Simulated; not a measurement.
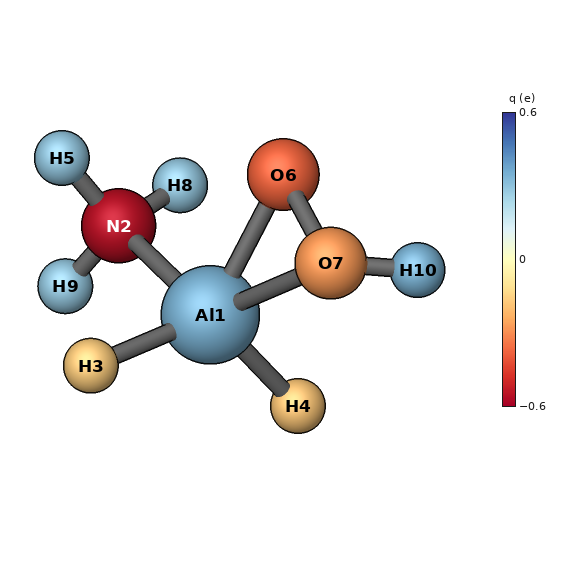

Atoms are coloured by their Mulliken charges. Computed geometry: PBE0-D4/def2-TZVP optimisation. No frequency run is at hand to confirm it as a minimum. Level of theory: RKS PBE0-D4/def2-TZVP.

Which atom carries the highest charge (most positive or least negative)?

Al1, H10 (0.34 e).

And the lowest?

N2 (−0.55 e).

Give the Mulliken charges atom by atom.

```json
{"atom": "Al1", "value (e)": "0.34"}
{"atom": "N2", "value (e)": "−0.55"}
{"atom": "H3", "value (e)": "−0.16"}
{"atom": "H4", "value (e)": "−0.17"}
{"atom": "H5", "value (e)": "0.29"}
{"atom": "O6", "value (e)": "−0.37"}
{"atom": "O7", "value (e)": "−0.27"}
{"atom": "H8", "value (e)": "0.28"}
{"atom": "H9", "value (e)": "0.28"}
{"atom": "H10", "value (e)": "0.34"}
```

Mulliken values depend strongly on the basis set and can even reverse the polarity of a bond.

Time and hardware: the PBE0-D4/def2-TZVP run behind this (10 atoms in its input) needed 39 s of wall time on 4 threads (processor not recorded). The program was a development build.
